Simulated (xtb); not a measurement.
**Property calculation of ZnHClO**

ZnHClO, SMILES [OH][Zn][Cl], computed with GFN2-xTB, GBSA solvent acetone (xtb 6.7.1).

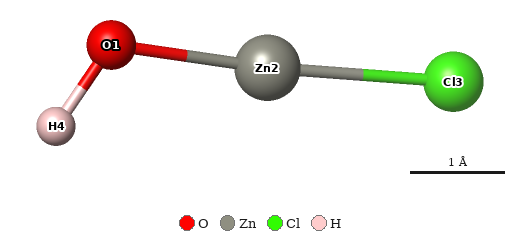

**Figure 1.** The structure (ball-and-stick view, seen at a tilt; atoms are numbered from 1 in the order of the input). Sticks mark near contacts.

**Input file (mol.xyz)**
```
4

O     -0.63088     0.92532    -0.60177
Zn     0.52642    -0.11558     0.23323
Cl     1.98232    -1.23658     1.21503
H     -1.56710     0.48630    -0.81000
```

Hardware: 1 thread of Intel Xeon (Sapphire Rapids), 64 GiB of memory available, shared host.

Launch command:
```bash
xtb mol.xyz --fod --gbsa acetone > xtb.out 2> xtb.err
```

**Output**
```
* xtb version 6.7.1
   ID    Z sym.   atoms
    1    8 O      1
    2   30 Zn     2
    3   17 Cl     3
    4    1 H      4

           -------------------------------------------------
          |                Calculation Setup                |
           -------------------------------------------------

          program call               : xtb mol.xyz --fod --gbsa acetone
          coordinate file            : mol.xyz
          omp threads                :                     1

           -------------------------------------------------
          |                 G F N 2 - x T B                 |
           -------------------------------------------------

      * Hamiltonian:
        H0-scaling (s, p, d)           1.850000    2.230000    2.230000
        zeta-weighting                 0.500000
      * Dispersion:
        s8                             2.700000
        a1                             0.520000
        a2                             5.000000
        s9                             5.000000
      * Repulsion:
        kExp                           1.500000    1.000000
        rExp                           1.000000
      * Coulomb:
        alpha                          2.000000
        third order                    shell-resolved
        anisotropic                    true
        a3                             3.000000
        a5                             4.000000
        cn-shift                       1.200000
        cn-exp                         4.000000
        max-rad                        5.000000

      * Solvation model:               GBSA
        Solvent                        acetone
        Parameter file                 internal GFN2-xTB/GBSA
        Dielectric constant                2.0700E+01
        Reference state                gsolv [1 M gas/solution]
        Free energy shift                  4.0156E-03 Eh       2.5198E+00 kcal/mol
        Temperature                        2.9815E+02 K
        Density                            7.9000E-01 kg/L
        Solvent mass                       5.8080E+01 g/mol
        Interaction kernel             Still
        Born radius scaling (c1)           1.6568E+00
        Born radii integrator          GBOBC
        Born offset                        0.0000E+00 a0       0.0000E+00 AA
        H-bond correction              true
        Ion screening                  false
        Surface tension                    1.0000E-05 Eh       1.5569E+01 dyn/cm
        Grid points                               230 per atom

          ...................................................
          :                      SETUP                      :
          :.................................................:
          :  # basis functions                  19          :
          :  # atomic orbitals                  18          :
          :  # shells                            8          :
          :  # electrons                        16          :
          :  max. iterations                   250          :
          :  Hamiltonian                  GFN2-xTB          :
          :  restarted?                      false          :
          :  GBSA solvation                   true          :
          :  PC potential                    false          :
          :  electronic temp.         5000.0000000     K    :
          :  accuracy                    1.0000000          :
          :  -> integral cutoff          0.2500000E+02      :
          :  -> integral neglect         0.1000000E-07      :
          :  -> SCF convergence          0.1000000E-05 Eh   :
          :  -> wf. convergence          0.1000000E-03 e    :
          :  Broyden damping             0.4000000          :
          :  net charge                          0          :
          :  unpaired electrons                  0          :
          ...................................................

 iter      E             dE          RMSdq      gap      omega  full diag
   1     -9.6984744 -0.969847E+01  0.117E+01    4.70       0.0  T
   2     -9.7077557 -0.928129E-02  0.587E+00    4.31       1.0  T
   3     -9.7063952  0.136048E-02  0.117E+00    4.51       1.0  T
   4     -9.7080904 -0.169522E-02  0.563E-01    4.22       1.0  T
   5     -9.7088244 -0.733969E-03  0.237E-01    4.37       1.0  T
   6     -9.7090469 -0.222462E-03  0.133E-01    4.29       1.0  T
   7     -9.7091232 -0.763745E-04  0.773E-02    4.31       1.0  T
   8     -9.7091574 -0.341919E-04  0.135E-02    4.32       3.7  T
   9     -9.7091573  0.103727E-06  0.133E-02    4.32       3.8  T
  10     -9.7091578 -0.519096E-06  0.299E-03    4.32      16.7  T
  11     -9.7091579 -0.319520E-07  0.623E-04    4.32      80.3  T
  12     -9.7091579 -0.186734E-09  0.482E-04    4.32     103.7  T

   *** convergence criteria satisfied after 12 iterations ***

         #    Occupation            Energy/Eh            Energy/eV
      -------------------------------------------------------------
         1        2.0000           -1.0668958             -29.0317
         2        2.0000           -0.6818075             -18.5529
         3        2.0000           -0.5642411             -15.3538
         4        1.9999           -0.5141201             -13.9899
         5        1.9974           -0.4625580             -12.5868
         6        1.9954           -0.4533673             -12.3368
         7        1.9933           -0.4476274             -12.1806
         8        1.9921           -0.4448950             -12.1062 (HOMO)
         9        0.0219           -0.2860598              -7.7841 (LUMO)
        10                         -0.0906266              -2.4661
        11                         -0.0895434              -2.4366
        12                          0.0126254               0.3436
        13                          0.0133812               0.3641
       ...                                ...                  ...
        18                          0.8084571              21.9992
      -------------------------------------------------------------
                  HL-Gap            0.1588352 Eh            4.3221 eV
             Fermi-level           -0.3573541 Eh           -9.7241 eV

 SCC (total)                   0 d,  0 h,  0 min,  0.002 sec
 SCC setup                      ...        0 min,  0.000 sec (  6.788%)
 Dispersion                     ...        0 min,  0.000 sec (  0.886%)
 classical contributions        ...        0 min,  0.000 sec (  0.420%)
 integral evaluation            ...        0 min,  0.000 sec ( 14.669%)
 iterations                     ...        0 min,  0.001 sec ( 56.154%)
 molecular gradient             ...        0 min,  0.000 sec ( 18.594%)
 printout                       ...        0 min,  0.000 sec (  2.175%)

         :::::::::::::::::::::::::::::::::::::::::::::::::::::
         ::                     SUMMARY                     ::
         :::::::::::::::::::::::::::::::::::::::::::::::::::::
         :: total energy              -9.697460175088 Eh    ::
         :: total w/o Gsasa/hb        -9.687844708286 Eh    ::
         :: gradient norm              0.079838021054 Eh/a0 ::
         :: HOMO-LUMO gap              4.322126563000 eV    ::
         ::.................................................::
         :: SCC energy                -9.709158030347 Eh    ::
         :: -> isotropic ES            0.098636099601 Eh    ::
         :: -> anisotropic ES         -0.000179359533 Eh    ::
         :: -> anisotropic XC         -0.001477258295 Eh    ::
         :: -> dispersion             -0.001502228088 Eh    ::
         :: -> Gsolv                  -0.013577965807 Eh    ::
         ::    -> Gelec               -0.003962499004 Eh    ::
         ::    -> Gsasa               -0.006562764719 Eh    ::
         ::    -> Ghb                 -0.007068253088 Eh    ::
         ::    -> Gshift               0.004015551005 Eh    ::
         :: repulsion energy           0.011697855259 Eh    ::
         :: add. restraining           0.000000000000 Eh    ::
         :: total charge               0.000000000000 e     ::
         :::::::::::::::::::::::::::::::::::::::::::::::::::::

           -------------------------------------------------
          |                Property Printout                |
           -------------------------------------------------

    * Orbital Energies and Occupations

         #    Occupation            Energy/Eh            Energy/eV
      -------------------------------------------------------------
         1        2.0000           -1.0668958             -29.0317
         2        2.0000           -0.6818075             -18.5529
         3        2.0000           -0.5642411             -15.3538
         4        1.9999           -0.5141201             -13.9899
         5        1.9974           -0.4625580             -12.5868
         6        1.9954           -0.4533673             -12.3368
         7        1.9933           -0.4476274             -12.1806
         8        1.9921           -0.4448950             -12.1062 (HOMO)
         9        0.0219           -0.2860598              -7.7841 (LUMO)
        10                         -0.0906266              -2.4661
        11                         -0.0895434              -2.4366
        12                          0.0126254               0.3436
        13                          0.0133812               0.3641
        14                          0.0135657               0.3691
        15                          0.0139148               0.3786
        16                          0.0140903               0.3834
        17                          0.0423206               1.1516
        18                          0.8084571              21.9992
      -------------------------------------------------------------
                  HL-Gap            0.1588352 Eh            4.3221 eV
             Fermi-level           -0.3573541 Eh           -9.7241 eV

     #   Z          covCN         q      C6AA      α(0)
     1   8 O        1.514    -0.539    23.876     6.590
     2  30 Zn       1.508     0.352   120.877    21.477
     3  17 Cl       0.772    -0.214   105.731    15.729
     4   1 H        0.780     0.402     0.485     1.096

 Mol. C6AA /au·bohr⁶  :        708.150936
 Mol. C8AA /au·bohr⁸  :      34693.044775
 Mol. α(0) /au        :         44.892003

NFOD :     0.0438

 Loewdin FODpop      n(s)   n(p)   n(d)
     1O     0.0130   0.002  0.011  0.000
     2Zn    0.0101   0.009  0.001  0.000
     3Cl    0.0205   0.000  0.020  0.000
     4H     0.0004   0.000  0.000  0.000

Wiberg/Mayer (AO) data.
largest (>0.10) Wiberg bond orders for each atom

 ---------------------------------------------------------------------------
     #   Z sym  total        # sym  WBO       # sym  WBO       # sym  WBO
 ---------------------------------------------------------------------------
     1   8 O    2.042 --     2 Zn   0.968     4 H    0.813     3 Cl   0.261
     2  30 Zn   1.920 --     1 O    0.968     3 Cl   0.930
     3  17 Cl   1.194 --     2 Zn   0.930     1 O    0.261
     4   1 H    0.838 --     1 O    0.813
 ---------------------------------------------------------------------------

Topologies differ in total number of bonds
Writing topology from bond orders to xtbtopo.mol

molecular dipole:
                 x           y           z       tot (Debye)
 q only:       -0.997      -0.151      -0.337
   full:       -0.883      -0.285      -0.244       2.438
molecular quadrupole (traceless):
                xx          xy          yy          xz          yz          zz
 q only:        1.740       2.742      -2.104      -0.895       2.432       0.364
  q+dip:        2.386       3.846      -2.883      -1.305       3.394       0.498
   full:        2.319       4.876      -2.853      -1.893       3.961       0.533

 cube_pthr     :   0.050
 cube_step     :   0.400
 cube_boundoffset     :   3.000
 non-zero P (%):   0.000   nmat:       0
 Grid Boundaries (x y z) :
   6.7460418913575921        4.7486013776337863        5.2960739331975741
  -5.9613898098926921       -5.3367975311831444       -4.5306781609425570
 Total # of points       20800
 writing fod.cub
 N    (numint) :  0.000
cpu  time for cube

           -------------------------------------------------
          | TOTAL ENERGY               -9.697460175088 Eh   |
          | GRADIENT NORM               0.079838021054 Eh/α |
          | HOMO-LUMO GAP               4.322126563000 eV   |
           -------------------------------------------------

------------------------------------------------------------------------
------------------------------------------------------------------------
 total:
 *  cpu-time:     0 d,  0 h,  0 min,  0.020 sec
 * ratio c/w:     1.000 speedup
 SCF:
 *  cpu-time:     0 d,  0 h,  0 min,  0.002 sec
 * ratio c/w:     1.000 speedup
```

**File fod**
```
0.01295008
    0.01005731
    0.02047174
    0.00035638
```

**Standard error**
```
normal termination of xtb
```

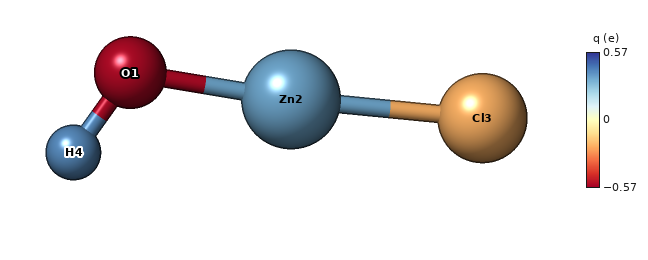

**Figure 2.** Mulliken charges, as the colour of each atom (ball-and-stick view, seen on its broad side; atoms are numbered from 1 in the order of the input). By element: O −0.54, Zn +0.35, Cl −0.21 and H +0.40 e.

**Key numbers**

- outcome: converged
- electrons treated: 16
- total energy: −9.697460 hartree
- dispersion energy: −0.001502 hartree
- solvation energy: −0.013578 hartree
- basis functions: 19
- HOMO: −12.11 eV
- LUMO: −7.78 eV
- dipole moment: 2.44 D
- peak memory: 0.068 GiB
